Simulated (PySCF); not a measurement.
## Electronic structure of C7H9OP (SMILES COc1cpccc1C) in real space

Input

```
{"job": {"kind": "nmr", "xc": "PBE0", "basis": "pcSseg-1"}, "charge": 0, "multiplicity": 1}
C      2.713797    -0.249586    -0.140874
O      1.388989    -0.715781    -0.124199
C      0.365966     0.181493    -0.001155
C      0.563072     1.544438     0.108598
P     -0.678718     2.743503     0.266491
C     -2.078892     1.735002     0.238234
C     -2.057170     0.358893     0.118409
C     -0.912698    -0.408951     0.003532
C     -1.003514    -1.898514    -0.119587
H      2.896199     0.420006    -0.988093
H      2.973431     0.264394     0.790719
H      3.335305    -1.137805    -0.245616
H      1.572388     1.932502     0.099298
H     -3.037828     2.229749     0.321788
H     -3.006875    -0.162503     0.114322
H     -0.538610    -2.227776    -1.047801
H     -0.464391    -2.375792     0.697518
H     -2.039208    -2.226955    -0.103239
```

Run with:

```sh
OMP_NUM_THREADS=1 python probes_run.py task.json out
```

Geometry: GFN2-xTB.

The calculation used PBE0/pcSseg-1, SCF density, gas phase, non-relativistic (PySCF).

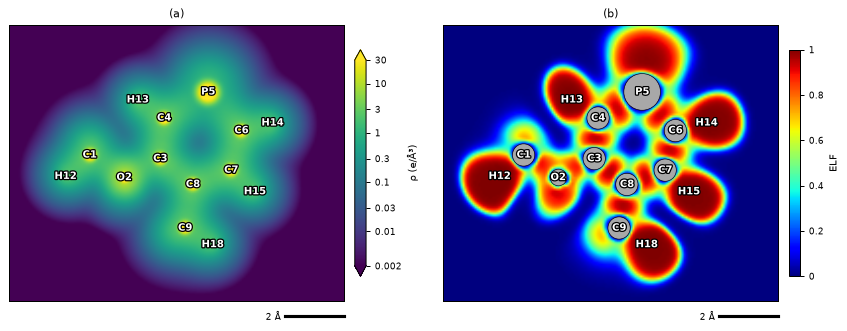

Figure 1. (a) electron density; (b) ELF on the plane of atoms P5, C6 and C7. Grey discs cover the atomic cores in the ELF map.

> Describe what can be read from this map.

- The plane passes through C, O, P and H nuclei.
- C–O (1.37 Å): ρ is about 2.3 e/Å³ halfway, with its minimum of 1.9 e/Å³ about 0.5 Å from C; the ELF peaks at about 0.90 between the atoms (a polar covalent bond).
- C–C (1.38 Å): ρ is about 2.1 e/Å³ halfway; the ELF peaks at about 0.95 between the atoms, as expected for a covalent bond.
- C–P (1.73 Å): ρ is about 1.3 e/Å³ halfway; the ELF peaks at about 0.95 between the atoms, as expected for localised, covalent bonding.
- C–H (1.08 Å): ρ is about 2 e/Å³ halfway; the ELF climbs to about 1 towards the hydrogen, as it does in any bond to H; an ordinary covalent bond to hydrogen.
- C–C (1.50 Å): ρ at the midpoint is about 1.7 e/Å³; the ELF peaks at about 0.95 between the atoms: a shared electron pair.
- The ELF also peaks beside O2 and P5, away from the bonds: lone-pair regions.

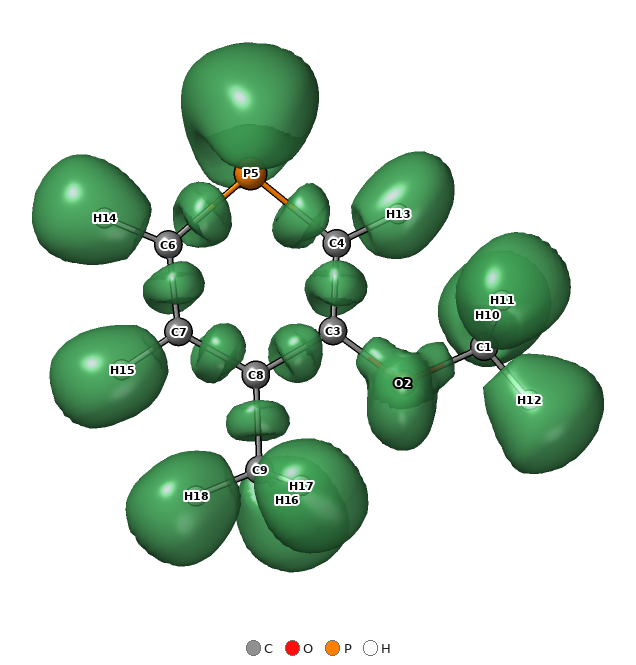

Figure 2. Isosurface of the ELF at 0.75 (green), seen across its widest extent. Only the valence region is drawn (cores and ρ < 0.01 e/Å³ removed).

> Where are the electrons localised?

The surface consists of five regions between bonded C–C atoms (shared pairs), two regions between bonded C–P atoms (shared pairs), nine regions around hydrogen nuclei, one region on O in which the atom's valence shell and bonds are merged and one lobe on P, pointing away from the bonds (lone pairs).

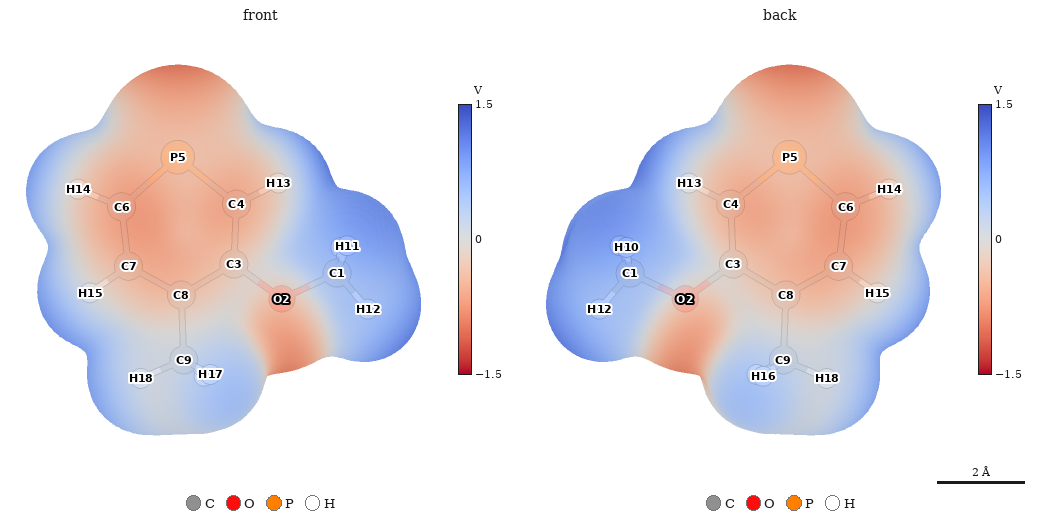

Figure 3. The electrostatic potential painted on the density surface at 0.002 e/bohr³, seen from the front and from behind; the colour scale runs from red (negative) to blue (positive).

> Describe the electrostatic potential map.

The most negative region (about −0.9 V) lies over P5, the most positive (about +1.1 V) over C1, H12 and H13.

> How polar is the molecule by this calculation?

Its dipole moment is 2.06 D.

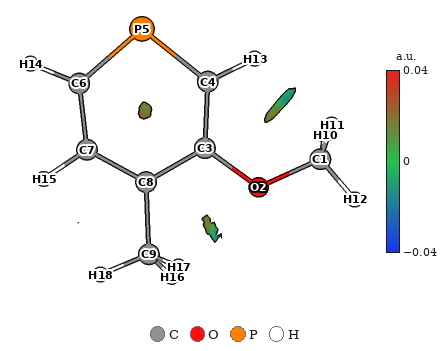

Figure 4. Non-covalent interaction (NCI) plot: the surface where the reduced density gradient is 0.5, for densities under 0.05 a.u., coloured by sign(λ₂)ρ; seen at a tilt.

> Identify the weak interactions.

- Between C9 and C8 on one side and O2 and C3 on the other: a weak contact, attractive (blue-green) on one side and crowded (olive to red) on the other
- Between H13 and C4 on one side and C1 on the other: a weak contact, attractive (blue-green) on one side and crowded (olive to red) on the other
- Inside the ring or cage of C3, C4, P5, C6, C7 and C8: steric crowding (red)

Time and hardware: the PBE0/pcSseg-1 NMR shielding run behind this (18 atoms in its input) took 2.2 min on one thread (processor not recorded).
